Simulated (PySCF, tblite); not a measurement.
# C₅H₁₅BSi₂: geometry, infrared bands and NMR shifts

Aim: predict the infrared bands and NMR shifts of C₅H₁₅BSi₂ (`CB(C)[Si]1(C)C[SiH2]C1`).

Computed with tblite 0.8.0 and PySCF 2.14.0, with density-fitted response routines of our own, on a single molecule in the gas phase. Atoms count from 0, in the outputs and in this text.

## Step 1: The starting structure

23 atoms, charge 0, multiplicity 1; geometry from: force field or distance geometry start.

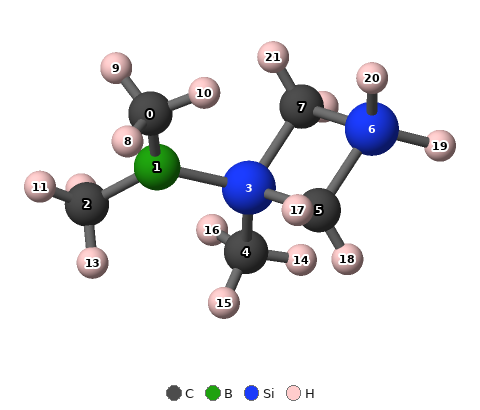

As it starts; carbon dark grey, boron green, silicon blue, hydrogen pink, atoms numbered.

## Step 2: Geometry optimisation with GFN2-xTB

What the job is given:

```
{"job": {"kind": "relax", "xc": "GFN2-xTB", "basis": "xTB"}, "charge": 0, "multiplicity": 1}
C      1.741400     1.684900    -0.543400
B      1.446100     0.241600     0.035300
C      2.662200    -0.673400     0.555800
Si    -0.369800    -0.431900     0.138800
C     -0.526400    -2.158700     0.868400
C     -1.334700    -0.227700    -1.439600
Si    -2.528500     0.992000    -0.682800
C     -1.561900     0.773800     0.912700
H      2.401400     1.601300    -1.426400
H      2.223500     2.308200     0.236200
H      0.779800     2.172700    -0.847500
H      3.613600    -0.139200     0.425500
H      2.503200    -0.906200     1.636600
H      2.681200    -1.613000    -0.035200
H     -1.597100    -2.445500     0.880500
H      0.044800    -2.868900     0.245700
H     -0.120300    -2.161500     1.897200
H     -0.720400     0.230800    -2.238900
H     -1.831900    -1.162600    -1.743600
H     -3.885100     0.442900    -0.578600
H     -2.376700     2.346500    -1.232700
H     -1.072600     1.711200     1.228600
H     -2.176500     0.309300     1.717500
```

Launch:

```bash
OMP_NUM_THREADS=1 python probes_run.py task.json out
```

This one command runs all jobs of the session in turn.

The program printed:

```text
step      E/eV     max force
  0    -624.55604    1.970
  1    -624.77103    0.661
  2    -624.86001    0.616
  3    -624.92056    0.468
  4    -624.96128    0.455
  5    -624.99347    0.348
  6    -625.01414    0.312
  7    -625.02648    0.229
  8    -625.03277    0.166
  9    -625.03662    0.109
 10    -625.03954    0.120
 11    -625.04201    0.124
 12    -625.04439    0.110
 13    -625.04655    0.126
 14    -625.04827    0.103
 15    -625.04962    0.075
 16    -625.05081    0.078
 17    -625.05186    0.058
 18    -625.05268    0.057
 19    -625.05325    0.062
 20    -625.05368    0.052
 21    -625.05408    0.050
 22    -625.05453    0.049
 23    -625.05502    0.055
 24    -625.05551    0.055
 25    -625.05599    0.051
 26    -625.05652    0.059
 27    -625.05714    0.073
 28    -625.05779    0.062
 29    -625.05827    0.051
 30    -625.05854    0.028
 31    -625.05868    0.025
 32    -625.05877    0.019
 33    -625.05883    0.019
 34    -625.05889    0.016
 35    -625.05896    0.030
 36    -625.05904    0.031
 37    -625.05911    0.017
 38    -625.05915    0.016
 39    -625.05917    0.018
 40    -625.05920    0.020
 41    -625.05924    0.017
 42    -625.05928    0.016
 43    -625.05932    0.017
 44    -625.05937    0.027
 45    -625.05943    0.033
 46    -625.05948    0.023
 47    -625.05950    0.007
```

The steps of the relaxation: (not every step is listed)

| step | energy from step 0 (eV) | largest force (eV/Å) |
| --- | --- | --- |
| 0 | 0.0000 | 1.9703 |
| 1 | -0.2150 | 0.6613 |
| 2 | -0.3040 | 0.6158 |
| 3 | -0.3645 | 0.4682 |
| 4 | -0.4052 | 0.4554 |
| 5 | -0.4374 | 0.3476 |
| 6 | -0.4581 | 0.3123 |
| 7 | -0.4704 | 0.2286 |
| 8 | -0.4767 | 0.1665 |
| 11 | -0.4860 | 0.1238 |
| 14 | -0.4922 | 0.1027 |
| 17 | -0.4958 | 0.0585 |
| 20 | -0.4976 | 0.0515 |
| 23 | -0.4990 | 0.0549 |
| 26 | -0.5005 | 0.0590 |
| 29 | -0.5022 | 0.0513 |
| 32 | -0.5027 | 0.0189 |
| 35 | -0.5029 | 0.0299 |
| 38 | -0.5031 | 0.0164 |
| 41 | -0.5032 | 0.0174 |
| 42 | -0.5032 | 0.0161 |
| 43 | -0.5033 | 0.0175 |
| 44 | -0.5033 | 0.0266 |
| 45 | -0.5034 | 0.0326 |
| 46 | -0.5034 | 0.0226 |
| 47 | -0.5035 | 0.0071 |

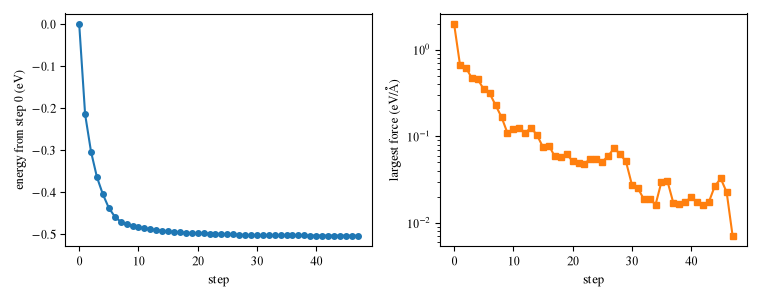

Energy and force, step by step.

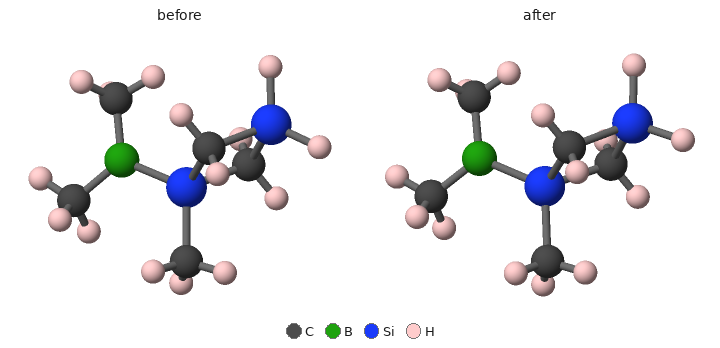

The geometry before (left) and after (right).

Close pairs (by a distance rule), those that changed most:

| bond | before (Å) | after (Å) | change (Å) |
| --- | --- | --- | --- |
| Si3–C5 | 1.861 | 1.943 | +0.082 |
| Si3–C7 | 1.864 | 1.943 | +0.080 |
| C5–Si6 | 1.867 | 1.911 | +0.044 |
| Si6–C7 | 1.878 | 1.911 | +0.033 |
| C0–H10 | 1.120 | 1.088 | -0.032 |
| B1–C2 | 1.608 | 1.576 | -0.032 |
| Si3–C4 | 1.881 | 1.913 | +0.032 |
| C7–H22 | 1.114 | 1.087 | -0.027 |

The final coordinates are the input of the step that follows.

## Step 3: Infrared spectrum with GFN2-xTB

What the job is given:

```
{"job": {"kind": "ir", "xc": "GFN2-xTB", "basis": "xTB"}, "charge": 0, "multiplicity": 1}
C      1.786193     1.687557    -0.538781
B      1.506985     0.251168     0.044609
C      2.732618    -0.609394     0.535923
Si    -0.326716    -0.435944     0.153100
C     -0.567284    -2.190051     0.876731
C     -1.367792    -0.263665    -1.478410
Si    -2.568022     0.990798    -0.679464
C     -1.612015     0.777044     0.961347
H      2.467525     1.632714    -1.388855
H      2.297762     2.308242     0.198103
H      0.897878     2.225911    -0.862520
H      3.704499    -0.130367     0.432217
H      2.611445    -0.884042     1.584119
H      2.773833    -1.557327    -0.001300
H     -1.614731    -2.473474     0.891461
H     -0.032655    -2.932348     0.291877
H     -0.195205    -2.248893     1.895043
H     -0.816627     0.119341    -2.333484
H     -1.843375    -1.184540    -1.804932
H     -3.972161     0.571483    -0.641589
H     -2.481096     2.341123    -1.246458
H     -1.185753     1.694527     1.359053
H     -2.200059     0.337123     1.762288
```

The program printed:

```text
mode    cm-1     km/mol
  1     -62.0      0.76
  2      26.2      0.31
  3      32.6      0.18
  4      58.8      4.79
  5      92.6      0.81
  6      96.2      0.35
  7     117.3      0.00
  8     169.6      1.36
  9     177.6      2.95
 10     218.1      0.47
 11     270.2      1.94
 12     335.5      0.05
 13     353.0      1.67
 14     433.7     34.55
 15     492.1      0.01
 16     516.7      0.76
 17     579.8     24.81
 18     609.6      0.20
 19     648.4     35.53
 20     678.7     42.78
 21     688.0    156.62
 22     696.9      0.30
 23     728.5    147.98
 24     736.8     47.72
 25     762.4    257.56
 26     788.0    247.05
 27     801.6    213.12
 28     812.8     26.27
 29     829.3     27.63
 30     844.8     13.69
 31     873.3      5.60
 32     912.1      4.14
 33     950.9      1.45
 34    1069.1     82.47
 35    1084.0      0.17
 36    1100.7     71.72
 37    1129.8     95.51
 38    1366.4      5.55
 39    1381.2     42.13
 40    1388.0     21.24
 41    1468.6      2.48
 42    1469.4      0.73
 43    1485.4      2.97
 44    1487.6      2.75
 45    1489.2      0.02
 46    1493.4      1.24
 47    1495.5      0.49
 48    1498.5      1.04
 49    2208.9    507.55
 50    2225.8    311.70
 51    2985.8      6.03
 52    2991.4     30.45
 53    3001.5      7.88
 54    3002.6     21.61
 55    3004.4     67.83
 56    3009.0     35.86
 57    3012.2     18.14
 58    3012.7     29.85
 59    3022.3     35.51
 60    3028.6     38.35
 61    3036.2     46.10
 62    3038.8     20.52
 63    3044.1     31.25
```

Which atoms move in the most intense modes:

| cm⁻¹ | km/mol | atoms |
| --- | --- | --- |
| 688 | 156.6 | C5 16 %, C7 16 %, Si3 15 %, H18 11 % |
| 728 | 148.0 | Si6 24 %, C5 18 %, C7 16 % |
| 762 | 257.6 | Si3 27 %, C4 19 %, H19 16 % |
| 788 | 247.1 | H20 30 %, H19 24 %, H14 12 % |
| 802 | 213.1 | H16 28 %, H15 28 %, C4 13 % |
| 1130 | 95.5 | B1 62 %, C2 13 % |
| 2209 | 507.6 | H20 78 %, H19 18 % |
| 2226 | 311.7 | H19 79 %, H20 18 % |

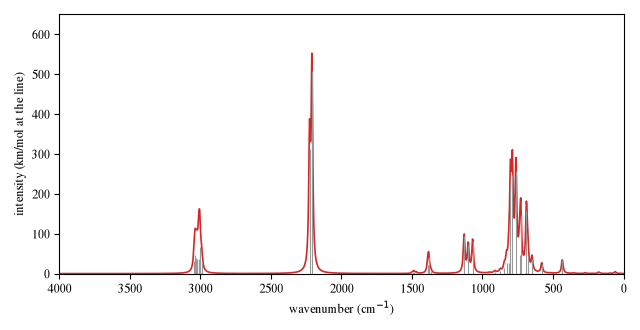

The infrared spectrum from these modes, unscaled. Lines are broadened to a width of 14 cm⁻¹ (Lorentzian).

## Step 4: Nuclear shieldings: PBE0/pcSseg-1

Settings changed since step 3:

```diff
@@ -1,2 +1,2 @@
-{"job": {"kind": "ir", "xc": "GFN2-xTB", "basis": "xTB"}, "charge": 0, "multiplicity": 1}
+{"job": {"kind": "nmr", "xc": "PBE0", "basis": "pcSseg-1"}, "charge": 0, "multiplicity": 1}
 C      1.786193     1.687557    -0.538781
```

With the program's defaults for keys left out, this is: GIAO PBE0/pcSseg-1 NMR shielding, non-relativistic, gas phase.

The program printed:

```text
coarse grid: 19064 points
cycle   1  E = -802.6656844403  dE =  4.528e-01  |g| = 6.821e-01  |ddm| = 4.233e+00
cycle   2  E = -802.6115625203  dE =  5.412e-02  |g| = 8.063e-01  |ddm| = 1.395e+00
cycle   3  E = -802.7860662568  dE = -1.745e-01  |g| = 7.431e-02  |ddm| = 8.708e-01
cycle   4  E = -802.7874598958  dE = -1.394e-03  |g| = 2.800e-02  |ddm| = 1.202e-01
cycle   5  E = -802.7876714592  dE = -2.116e-04  |g| = 4.081e-03  |ddm| = 3.121e-02
cycle   6  E = -802.7876757725  dE = -4.313e-06  |g| = 1.190e-03  |ddm| = 6.881e-03
final grid: 171680 points
cycle   7  E = -802.8315276766  dE = -3.985e-05  |g| = 9.405e-03  |ddm| = 3.145e-02
cycle   8  E = -802.8315194132  dE =  8.263e-06  |g| = 1.096e-02  |ddm| = 1.787e-02
cycle   9  E = -802.8315504064  dE = -3.099e-05  |g| = 7.310e-04  |ddm| = 1.013e-02
cycle  10  E = -802.8315505355  dE = -1.292e-07  |g| = 2.557e-04  |ddm| = 1.091e-03
cycle  11  E = -802.8315505528  dE = -1.733e-08  |g| = 3.695e-05  |ddm| = 2.965e-04
cycle  12  E = -802.8315505531  dE = -2.728e-10  |g| = 1.540e-05  |ddm| = 6.112e-05
converged SCF energy = -802.8315505531

GIAO shielding tensors (ppm)
atom      isotropic    diamagn.    paramagn.     s11        s22        s33       span
  0 C      166.180     254.690     -88.510    138.563    178.082    181.897     43.334
  1 B       -6.982     194.275    -201.257    -87.188    -63.644    129.887    217.075
  2 C      165.459     253.789     -88.330    136.238    178.837    181.301     45.063
  3 Si     360.860     881.907    -521.047    342.682    358.606    381.293     38.611
  4 C      186.406     254.398     -67.992    179.886    186.624    192.707     12.821
  5 C      191.239     258.343     -67.104    179.446    190.866    203.404     23.958
  6 Si     380.457     880.904    -500.447    349.177    361.149    431.044     81.868
  7 C      191.210     258.354     -67.144    179.409    190.829    203.391     23.983
  8 H       30.505      30.725      -0.220     26.526     29.261     35.729      9.202
  9 H       30.517      30.733      -0.215     26.536     29.272     35.744      9.208
 10 H       29.599      34.308      -4.709     25.265     29.767     33.763      8.498
 11 H       30.244      30.233       0.011     26.555     29.452     34.725      8.169
 12 H       30.453      31.640      -1.187     26.027     30.571     34.760      8.733
 13 H       30.456      31.628      -1.173     26.031     30.565     34.771      8.740
 14 H       31.206      31.839      -0.633     26.524     29.927     37.166     10.643
 15 H       31.462      31.987      -0.525     27.350     28.619     38.417     11.067
 16 H       31.463      31.987      -0.524     27.353     28.617     38.419     11.066
 17 H       31.359      33.232      -1.872     27.459     28.756     37.862     10.403
 18 H       31.450      32.336      -0.886     27.411     28.842     38.097     10.686
 19 H       26.556      29.471      -2.915     23.330     24.179     32.159      8.829
 20 H       26.579      29.643      -3.064     23.946     24.370     31.421      7.475
 21 H       31.361      33.241      -1.880     27.461     28.763     37.859     10.398
 22 H       31.449      32.336      -0.887     27.412     28.839     38.097     10.685
```

Wall time 2.4 min (1 thread of Intel Xeon at 2.50GHz, shared host); peak memory 1.1 GiB.

Shifts follow as δ = σ(reference) − σ, with reference shieldings (ppm) from runs at the same level and on the same kind of geometry: 1H TMS 31.72, 13C TMS 186.9, 29Si TMS 349.2, 11B BF3·OEt2 100.1. The references are single molecules in the gas phase. Atoms listed in one row are averaged.

| atoms | environment | σ (ppm) | δ (ppm) | δ scaled to CDCl3 |
| --- | --- | --- | --- | --- |
| C0, C2 | methyl carbon bonded to B | 165.8 | 21.1 | 18.7 |
| C4 | methyl carbon bonded to Si | 186.4 | 0.5 | -1.4 |
| C5, C7 | sp3 CH2 bonded to 2 Si | 191.2 | -4.3 | -6.1 |
| H19 | hydrogen on a silicon bonded to 2 C, in a 4-membered ring | 26.56 | 5.16 | – |
| H20 | hydrogen on a silicon bonded to 2 C, in a 4-membered ring | 26.58 | 5.14 | – |
| H8, H9, H10, H11, H12, H13 | hydrogen on a methyl carbon bonded to B | 30.30 | 1.42 | 1.45 |
| H17, H21 | hydrogen on an sp3 CH2 bonded to 2 Si | 31.36 | 0.36 | 0.44 |
| H14, H15, H16 | hydrogen on a methyl carbon bonded to Si | 31.38 | 0.34 | 0.43 |
| H18, H22 | hydrogen on an sp3 CH2 bonded to 2 Si | 31.45 | 0.27 | 0.36 |
| B1 | boron bonded to 2 C, Si | -7.0 | 107.0 | – |
| Si3 | silicon bonded to 3 C, B, in a 4-membered ring | 360.9 | -11.7 | – |
| Si6 | silicon bonded to 2 C, 2 H, in a 4-membered ring | 380.5 | -31.3 | – |

The scaled column applies a straight-line fit of computed shieldings to shifts measured in CDCl3 (root-mean-square error 0.16 ppm for H, 1.9 ppm for C).

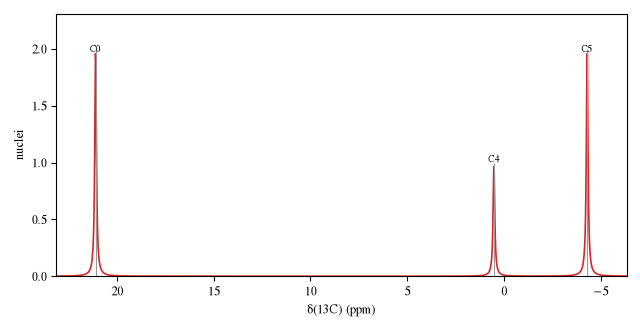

13C lines at the computed shifts, without couplings. Lines are broadened to a width of 0.10 ppm (Lorentzian).

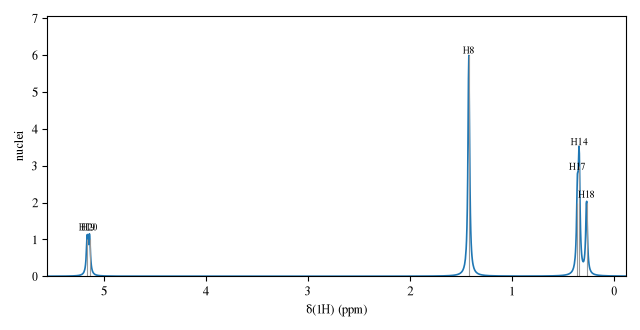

1H lines at the computed shifts, without couplings. Lines are broadened to a width of 0.02 ppm (Lorentzian).

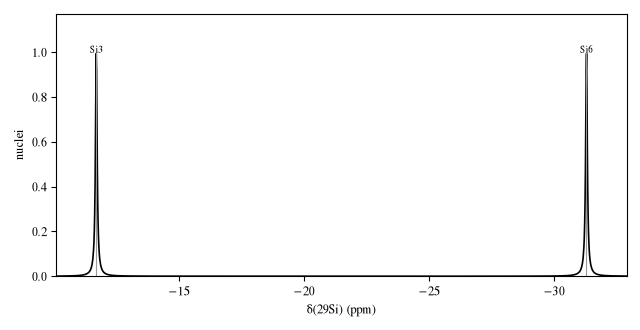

29Si lines at the computed shifts, without couplings. Lines are broadened to a width of 0.08 ppm (Lorentzian).

The run also stored atomic charges by several schemes (e):

| atoms | Mulliken | IAO | Hirshfeld | ESP fit |
| --- | --- | --- | --- | --- |
| C0, C2 | -0.51 | -0.56 | -0.19 | -0.69 |
| B1 | 0.12 | 0.08 | 0.13 | 0.49 |
| Si3 | 0.87 | 0.89 | 0.33 | 0.65 |
| C4 | -0.60 | -0.71 | -0.22 | -0.80 |
| C5, C7 | -0.83 | -0.82 | -0.26 | -0.71 |
| Si6 | 0.65 | 0.76 | 0.34 | 0.63 |

Mulliken charges:

C0 -0.51; B1 0.12; C2 -0.51; Si3 0.87; C4 -0.60; C5 -0.83; Si6 0.65; C7 -0.83; H8 0.14; H9 0.14; H10 0.13; H11 0.11; H12 0.14; H13 0.14; H14 0.14; H15 0.13; H16 0.13; H17 0.15; H18 0.16; H19 -0.09; H20 -0.09; H21 0.15; H22 0.16

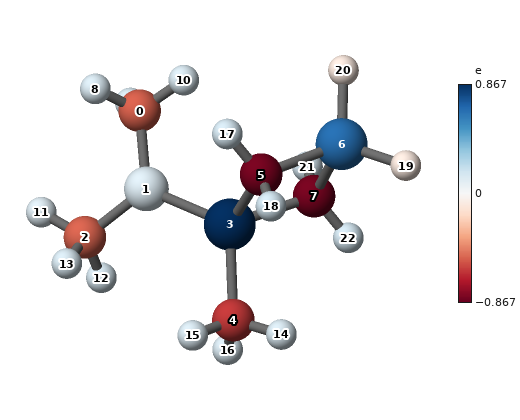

Mulliken charges, as colours on the atoms.

Mayer bond orders: C0–B1 1.07, B1–C2 1.05, B1–Si3 0.93, Si3–C4 1.00, Si3–C5 0.89, C5–Si6 0.92, Si6–C7 0.92, C7–Si3 0.89.

Ring of atoms Si3, C5, Si6, C7: NICS(0) 1.9, NICS(1) 0.1, NICS(1)zz 5.9 ppm (means of both faces).

## Step 5: Outcome

```
                                                               quantity                                   value
                              strongest single infrared mode (GFN2-xTB)                   2209 cm⁻¹, 508 km/mol
                                           zero-point energy (GFN2-xTB)                          114.9 kcal/mol
13C shifts against TMS (PBE0/pcSseg-1, means over atoms taken as alike)                     21.1, 0.5, -4.3 ppm
 1H shifts against TMS (PBE0/pcSseg-1, means over atoms taken as alike)  5.16, 5.14, 1.42, 0.36, 0.34, 0.27 ppm
                            11B shifts against BF3·OEt2 (PBE0/pcSseg-1)                               107.0 ppm
                                29Si shifts against TMS (PBE0/pcSseg-1)                        -11.7, -31.3 ppm
```

Over 47 steps the energy fell by 0.503 eV; of the close pairs, Si3–C5 changed most, 1.861 to 1.943 Å. The lowest mode is imaginary (62i cm⁻¹), so the xTB geometry is not a minimum. The strongest single mode, at 2209 cm⁻¹, moves mainly H20. Unscaled tight-binding wavenumbers are off by several per cent, some by more. Its intensities can rank the bands wrongly. At PBE0/pcSseg-1: The widest tensor belongs to B1: span 217 ppm, with a paramagnetic part of -201 ppm.
